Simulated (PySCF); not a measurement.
# C2H3Cl2, doublet, SMILES `[CH2]C(Cl)Cl`: electronic structure

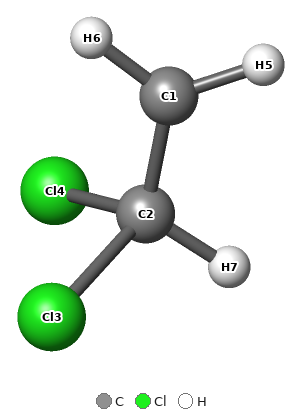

The molecule, with its atoms numbered as below. No frequency check shows the geometry to be a minimum.

Cartesian coordinates (Å):

```
C1       0.0007   -1.7299    0.1812
C2       0.0001   -0.4405   -0.4451
Cl3     -1.4550    0.5263    0.0670
Cl4      1.4546    0.5269    0.0668
H5      -0.0002   -2.6246   -0.4098
H6       0.0027   -1.8063    1.2516
H7      -0.0005   -0.4515   -1.5337
```

Part 1: Bonding charge

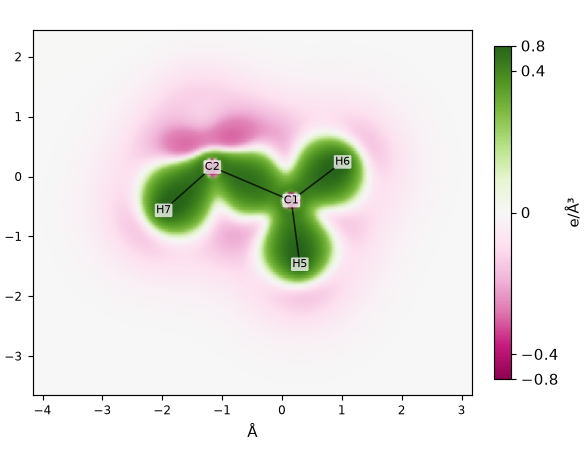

Deformation density (molecule less spherical, spin-averaged free atoms) in the plane of C1, C2, H5, H6 and H7; colour scale in e/Å³, logarithmic beyond ±0.1; green: gain, pink: loss.

PySCF calculation, B3LYP/def2-SVPD, gas phase; geometry: GFN2-xTB. The stability of the open-shell solution wasn't checked. GFN2-xTB doesn't know the spin state, so this open-shell geometry is rough.

**How much density has each bond in this plane gained at its critical point, relative to the free atoms?**

C2–H7: +0.80 e/Å³ at the bond critical point (bond length 1.09 Å). C1–H6: +0.75 e/Å³ at the bond critical point (bond length 1.07 Å). C1–H5: +0.73 e/Å³ at the bond critical point (bond length 1.07 Å). C1–C2: +0.61 e/Å³ at the bond critical point (bond length 1.43 Å). In all, 1.6 electrons gather in the regions of gain relative to the promolecule.

Part 2: Bond critical points

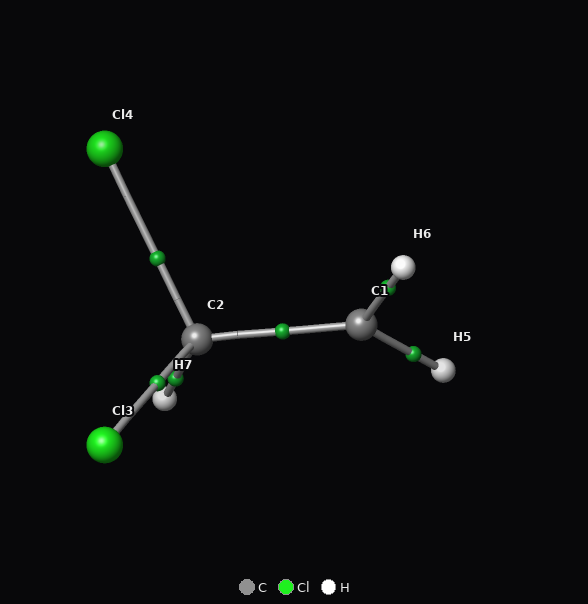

Molecular graph of the electron density (QTAIM): bond paths, bond critical points (green), ring points (magenta, if any); weak paths are dashed.

**How many critical points of each kind are there, and does the count close?**

7 nuclei, 6 bond, 0 ring and 0 cage critical points: 7 − 6 + 0 − 0 = 1, as the Poincaré–Hopf relation requires.

**Give the properties at the bond critical points.**

```csv
bond,length (Å),ρ (a.u.),∇²ρ (a.u.),ε,H (a.u.)
C1–C2,1.433,0.294,−0.76,0.09,−0.271
C2–H7,1.089,0.291,−1.18,0.01,−0.327
C1–H6,1.073,0.289,−1.14,0.03,−0.324
C1–H5,1.072,0.287,−1.12,0.04,−0.321
C2–Cl4 (2 alike),1.820,0.169,−0.16,0.02,−0.098
```

**What kind of interaction is C1–H6?**

Shared-shell (covalent): ρ = 0.289, ∇²ρ = −1.14, H = −0.324 a.u.

Part 3: Electrostatic potential

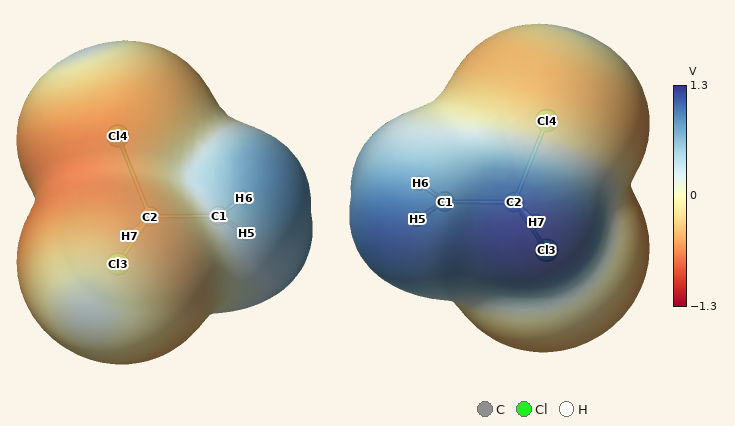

Electrostatic potential on the surface of electron density 0.001 a.u. (back view left, front view right).

**Where are the extremes of the potential on the surface?**

Highest: 1.26 V, 1.3 Å from H7. Further maxima include 0.90 V, 1.3 Å from H6; 0.27 V, 1.9 Å from Cl3, and at like points elsewhere. Lowest: −0.69 V, near Cl4 (2.17 Å) and Cl3 (2.37 Å), over C2 (2.8 Å). Further minima include −0.43 V, 2.1 Å from Cl4, and at like points elsewhere. The surface is sampled at points, so like sites can differ by a few per cent and only the strongest of them is named.

**Does Cl3 carry a σ-hole?**

Yes: a local maximum of +0.27 V lies on the extension of the C2–Cl3 bond.

Part 4: Spin density

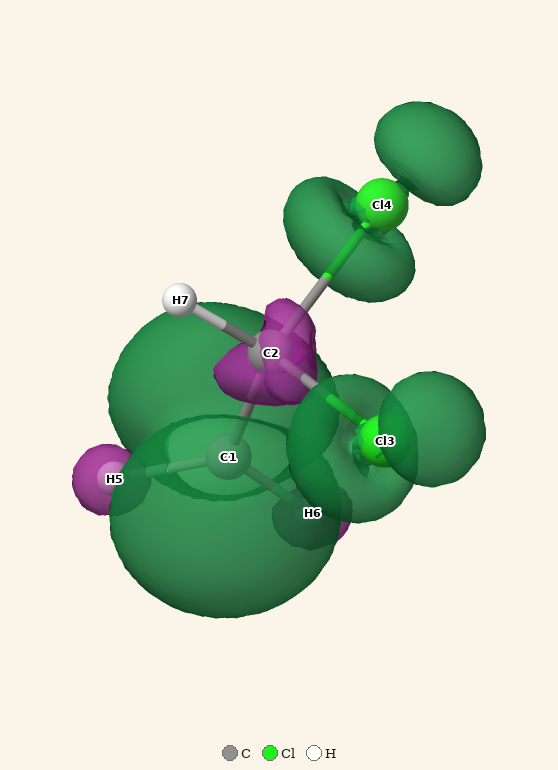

Spin density ρα − ρβ at ±0.02 e/Å³ (green: excess α, purple: excess β).

**How is the spin shared among the atoms?**

Hirshfeld spin populations: C1 +0.68, Cl3 and Cl4 +0.09, H5 +0.05, C2 +0.04 and H6 +0.04. ⟨S²⟩ = 0.75, as for a pure state. The picture also shows regions of β spin from spin polarisation; the Hirshfeld sums, whose atoms overlap, net them against the α spin of neighbours.

Part 5: In an electric field

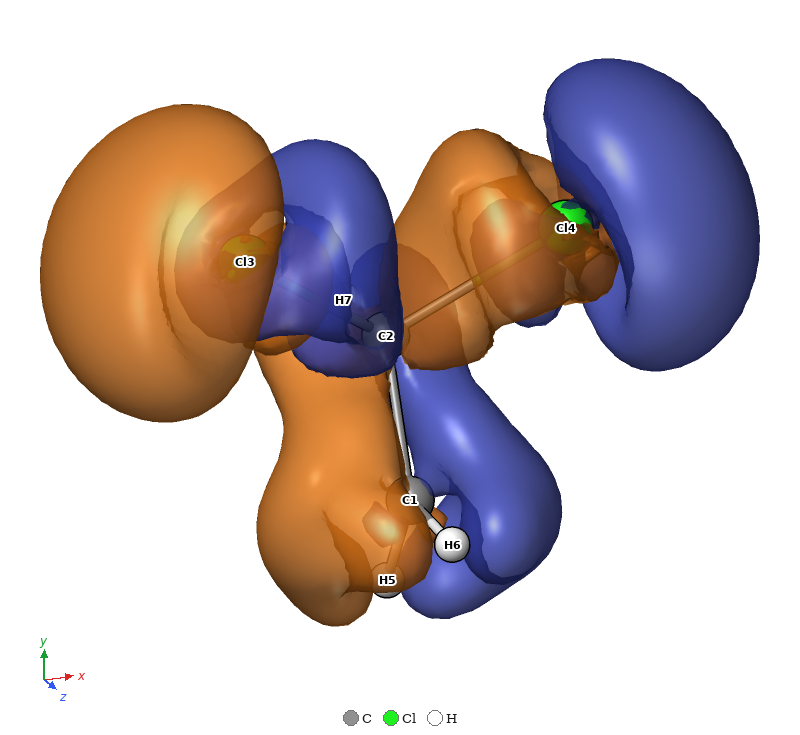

Change of the electron density in a uniform field of 0.51 V/Å, surfaces at ±0.003 e/Å³ (orange: gain, blue: loss).

Level of theory: BLYP/aug-cc-pVDZ (PySCF), at a geometry from GFN2-xTB. The stability of the open-shell solution wasn't checked. GFN2-xTB doesn't know the spin state, so this open-shell geometry is rough.

**Along which Cartesian direction does the field point?**

Along +x: electrons gather on the −x side, against the field.

**How large is the response?**

The induced dipole is 1.73 D (along the field); α along this axis, from the fields in both directions, is 68 bohr³ (10.1 Å³).

**Which atoms gain and lose the most charge?**

Electrons gather most on Cl3 (Hirshfeld charge changes by −0.058 e) and leave Cl4 most (+0.058 e); 0.133 electrons are displaced in all.

Part 6: Removing or adding an electron

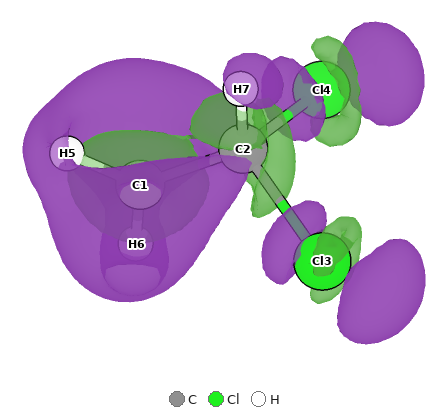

Fukui function f⁺ = ρ(N+1) − ρ(N) at fixed geometry, surfaces at ±0.02 e/Å³ (purple positive, green negative).

Computed with PySCF, BLYP/6-311+G**, geometry: GFN2-xTB. GFN2-xTB doesn't know the spin state, so this open-shell geometry is rough.

**On which atoms does the density change most on addition of an electron?**

f⁺ (Hirshfeld-condensed) is largest on C1 (0.29) and Cl3 and Cl4 (0.20 each); the vertical electron affinity is 1.18 eV (to the singlet anion, which needn't be its lowest state; the anion's highest orbital has positive energy, so this value and f⁺ depend on the basis). Condensed values hint at sites of nucleophilic attack but needn't mark the atom that reacts. Orbital relaxation makes it negative in places (0.16 e in all).

Timing: 3 timed runs behind this (inputs of 7 atoms) needed 21 to 61 s of wall time each, on one thread of Arm Neoverse V1. The hosts were shared with other jobs.
